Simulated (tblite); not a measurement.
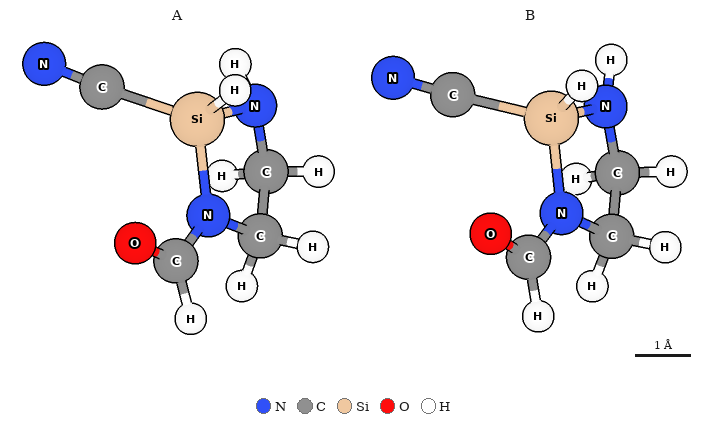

Two geometries of C$_{4}$H$_{7}$N$_{3}$OSi, drawn at one scale. One is the start of a relaxation, the other its converged end. The picture is a ball-and-stick view, seen from a free direction.

The calculation used tblite, GFN2-xTB geometry optimisation, gas phase. 

### Which geometry has the lower energy?

Structure B is the relaxed one. The largest move after the best rigid fit is that of an H atom, 0.43 Å. Largest moves by element: H 0.43 Å, N 0.32 Å, O 0.19 Å, C 0.17 Å, Si 0.03 Å. Some distances before and after: H–Si 1.481 → 1.453 Å, C–N 1.360 → 1.336 Å, C–N 1.169 → 1.145 Å, N–Si 1.773 → 1.752 Å. Bond angles that change, for instance: Si–N–H 109.5° → 125.8°, N–Si–H 107.2° → 113.3°, C–Si–H 117.7° → 112.2°. Over 62 geometry steps the energy falls by 27.6 kJ/mol. Cost: 0.83 s on 1 thread of Arm Neoverse N1, on a shared host.
